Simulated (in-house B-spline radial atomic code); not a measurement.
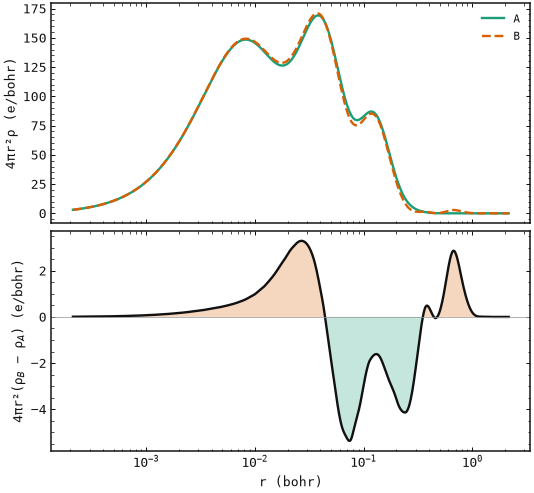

Am⁷⁵⁺ (Z = 95, 20 electrons) was computed in two configurations: [Ar] 3d1 6s1 (open shells shared over both j by 2j + 1); [Ne] 3s2 3p5 3d2 4f1 (open shells shared over both j by 2j + 1). Method: Dirac-Hartree-Fock, average of configuration, Fermi nucleus, basis-set limit; computed with an in-house B-spline radial code.

The plot shows both radial densities and the radial density of run B less that of run A; on the logarithmic r axis, areas aren't charges.

Question: Which run is A and which is B? Where does the charge move?

Answer: A is [Ne] 3s2 3p5 3d2 4f1 (open shells shared over both j by 2j + 1); B is [Ar] 3d1 6s1 (open shells shared over both j by 2j + 1). B holds 0.88 electrons more than A where the difference is positive (most at r = 0.027 bohr) and 0.88 electrons fewer where it is negative (most at r = 0.074 bohr), with no net change. The energy of B less that of A is 1596 eV.

Of two timed runs behind this, the shorter needed 0.7 s of wall time and the longer 0.89 s, on one thread (processor not recorded).
